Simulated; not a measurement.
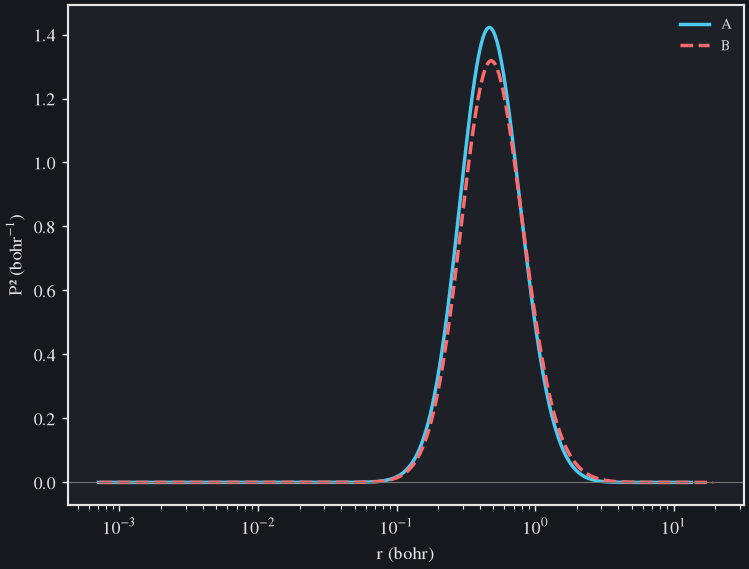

Two nuclei with the same 70 electrons, [Xe] 4f14 6s2, were computed: Lu⁺; Yb. Method: scalar-relativistic Kohn-Sham, LDA (Slater exchange, Perdew-Wang correlation), spin-unpolarised, spherical densities, finite nucleus; computed with the in-house radial solver.

The plot shows P² of the 4f orbital in both runs (large components where relativistic).

Q: Assign A and B.

Answer: A is Lu⁺ (⟨r⟩ = 0.721 bohr, eigenvalue −18.8 eV); B is Yb (⟨r⟩ = 0.791 bohr, eigenvalue −3.25 eV). The larger nuclear charge pulls the orbital in.

Cost: of two timed runs behind this, the shorter took 3.5 s of wall time and the longer 4.8 s, on one thread (processor not recorded).
